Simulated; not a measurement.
# Layer-resolved density of states of La/Al(111)

The density of states of La/Al(111), projected onto the atoms of each layer (PBE, 6 × 6 k-points in the plane). Symbols along the top name the layers, the dashed line is the Fermi level. The brightest or darkest 1 % of values share one colour.

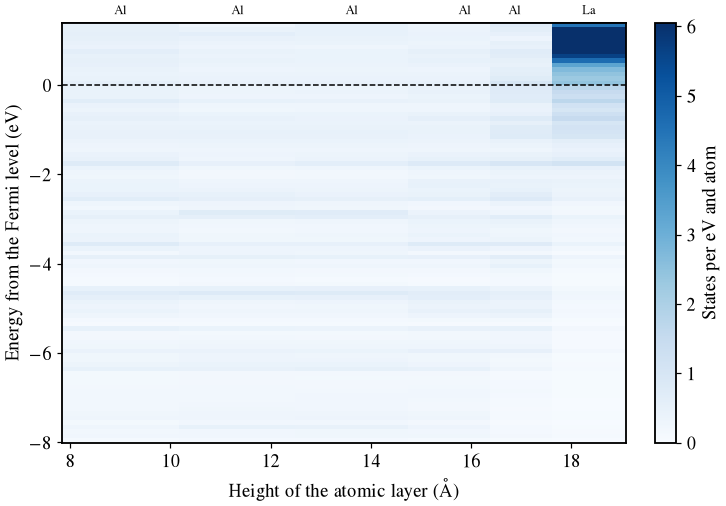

Within 1 eV of the Fermi level the La layer at 18.4 Å (one atom a cell, where full layers have four) has the most states, 4.70 per eV and atom, and the Al layers at 11.3 and 13.6 Å the fewest, 0.37. There is one La atom to 28.4 Å² of surface. La sits on the upper face alone, in fcc hollows; whether it would rather sit elsewhere isn't told here. The lower face is bare. Only some of the empty bands were computed, so the map stops below the last of them and may lack states near its top.

The run (relaxation of atoms and DOS, PBE, LaAl16, 17 atoms, k-mesh 6×6×1, cutoff 420 eV) took 2.3 min on 2 threads of Intel Xeon Platinum 8259CL at 2.50GHz (Skylake/Cascade Lake), shared host.
